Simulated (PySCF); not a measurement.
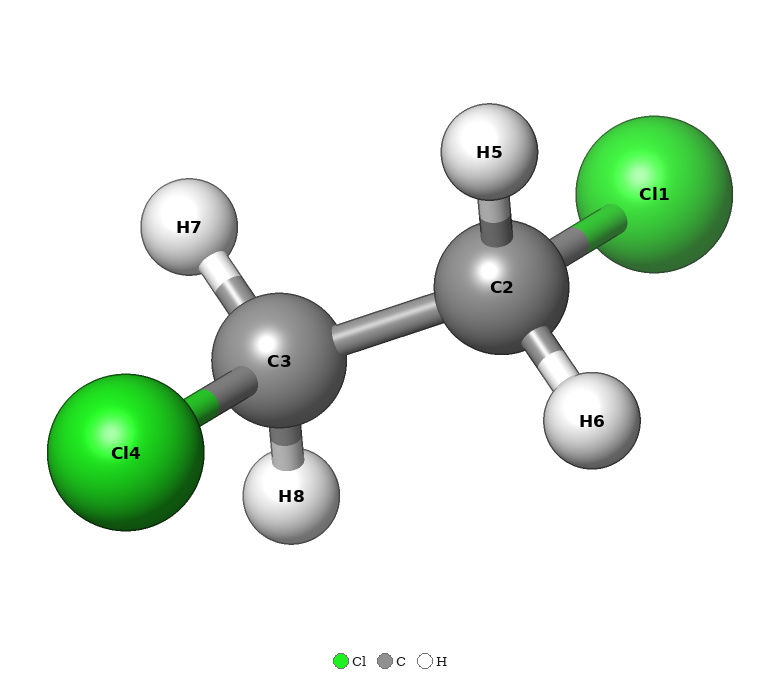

The computed structure is the end point of a GFN2-xTB optimisation. No frequency run is at hand to confirm it as a minimum. Method: B3LYP/pcJ-1 indirect spin-spin coupling, non-relativistic, gas phase (PySCF 2.14.0). Isotopes: 13C, 1H.

Give the spin–spin coupling constants of these pairs, with the number of bonds between them: C2/H5, C2/C3, C2/H6, C3/H7, C2/H8, C3/H6, H7/H8.

```csv
pair,bonds apart,J (Hz)
"C2, H5",1,162.8
"C2, C3",1,41.4
"C2, H6",1,162.8
"C3, H7",1,162.8
"C2, H8",2,−3.8
"C3, H6",2,−3.8
"H7, H8",2,−10.1
```

The B3LYP/pcJ-1 indirect spin-spin coupling run behind this (8 atoms in its input) took 27 s of wall time on one thread (processor not recorded).
